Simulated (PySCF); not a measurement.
C2H5N2PSi (SMILES [SiH3]n1cpcn1)

```yaml
atoms:
  - { symbol: Si, position_ang: [-1.8059, 0.1021, 0.0146] }
  - { symbol: N, position_ang: [-0.0510, -0.0713, 0.0249] }
  - { symbol: C, position_ang: [0.7406, -1.1045, 0.3790] }
  - { symbol: P, position_ang: [2.4135, -0.7649, 0.2040] }
  - { symbol: C, position_ang: [1.8881, 0.8247, -0.3595] }
  - { symbol: N, position_ang: [0.6013, 1.0109, -0.3895] }
  - { symbol: H, position_ang: [-2.2998, -1.1870, 0.4955] }
  - { symbol: H, position_ang: [-2.1802, 0.3756, -1.3674] }
  - { symbol: H, position_ang: [-2.1126, 1.2021, 0.9208] }
  - { symbol: H, position_ang: [0.2775, -2.0118, 0.7225] }
  - { symbol: H, position_ang: [2.5340, 1.6269, -0.6710] }
```

Geometry: GFN2-xTB.

Level of theory: PySCF, wB97X-D/def2-SVPD, SCF density, gas phase.

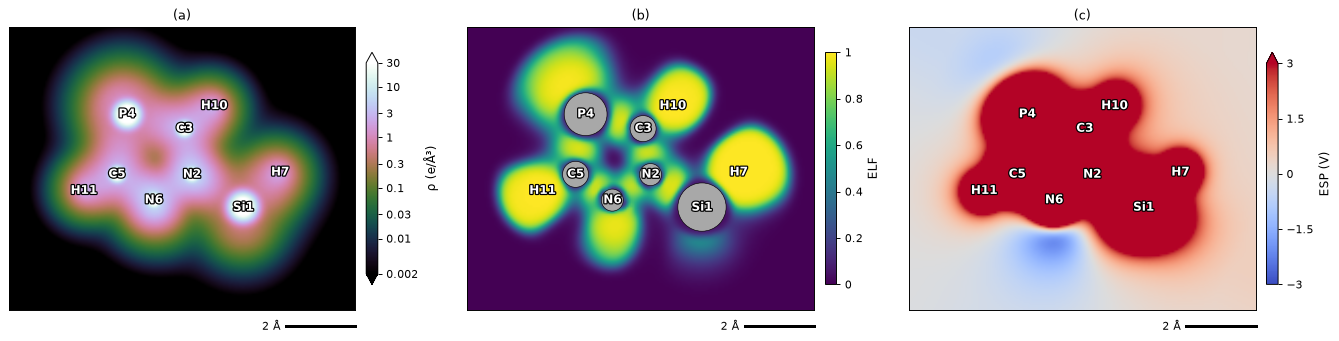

Figure 1. (a) electron density; (b) ELF; (c) electrostatic potential on the plane of atoms Si1, N2 and C3. Grey discs cover the atomic cores in the ELF map.

### Read the bonding off the picture.

Atoms in the plane: Si, N, C, P and H. C–N (1.30 Å): ρ at the midpoint is about 2.6 e/Å³; the ELF peaks at about 0.90 between the atoms, as expected for localised, covalent bonding. N–N (1.33 Å): ρ is about 2.6 e/Å³ halfway; the ELF peaks at about 0.90 between the atoms, as expected for a covalent bond. C–P (1.72 Å): the density is about 1.3 e/Å³ at the midpoint; the ELF peaks at about 0.95 between the atoms; a covalent bond. Si–N (1.76 Å): the density is about 1 e/Å³ at the midpoint; the ELF peaks at about 0.95 between the atoms (a polar covalent bond). C–H (1.07 Å): the density is about 2 e/Å³ at the midpoint; the ELF climbs to about 1 towards the hydrogen, as it does in any bond to H; a covalent bond by its length. The ELF also peaks beside N6 and P4, away from the bonds: lone-pair regions. In this plane, outside the dense part of the molecule, the potential is most negative (−2.1 V) near N6.

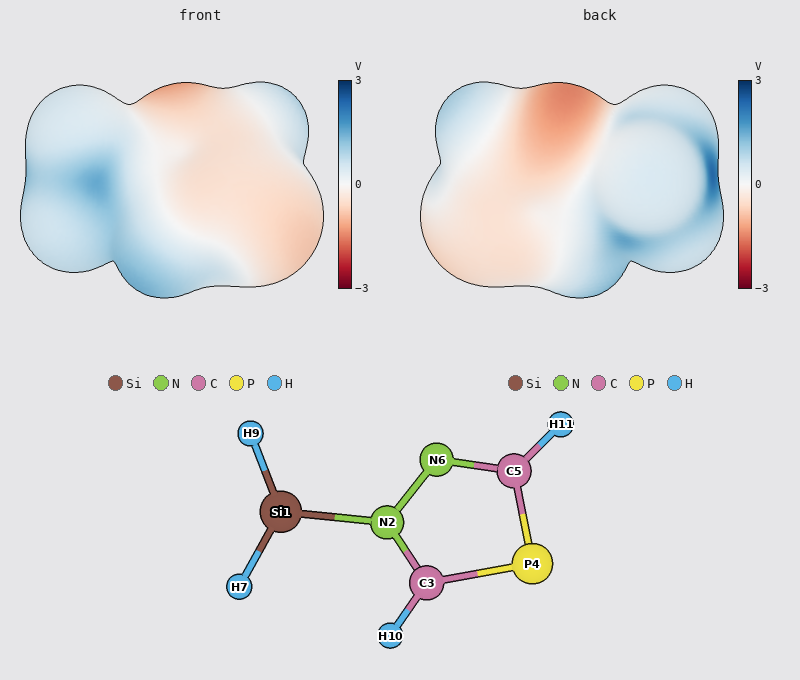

Figure 2. The molecular electrostatic potential painted on the density surface at 0.002 e/bohr³, seen from the front and from behind; red is negative and blue positive. The bare structure is drawn below in the same view.

### Where is the surface potential most negative and most positive?

The most negative region (about −1.4 V) lies over N6, the most positive (about +2.1 V) over Si1. N6 is a likely acceptor of a hydrogen bond.

Timing: the TDDFT wB97X-D/def2-SVPD run behind this (11 atoms in its input) needed 61 s on one thread (processor not recorded).
